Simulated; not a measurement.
```xyz
6
charge 0, multiplicity 1
O     0.7804   -3.0354    0.4181
Si    0.4220   -1.5709    0.5184
C     0.0551    0.0140    0.9808
Si   -0.2956    1.1253   -0.2598
H    -0.3360    0.9364   -1.7336
H    -0.6259    2.5306    0.0761
```

Describe the molecule in this file.

Formula CH₂OSi₂. The point group is Cs. All atoms lie on one plane. Coordination, clear cases only: 1 C bent; 1 Si trigonal planar.

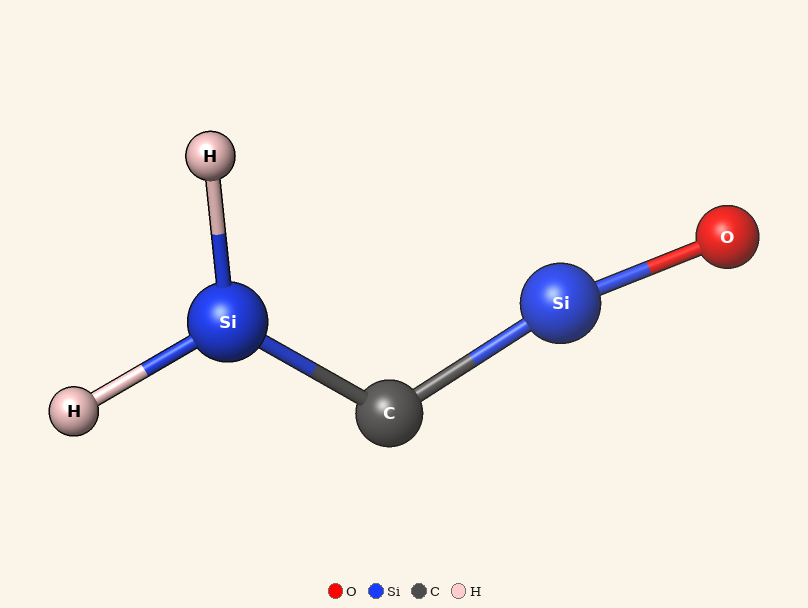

The picture comes from a calculation with the program.

The B3LYP-D4/def2-TZVPP run behind this (6 atoms in its input) took 2.6 s on 2 threads of Arm Neoverse V2. The host was shared, and the program was a development build.
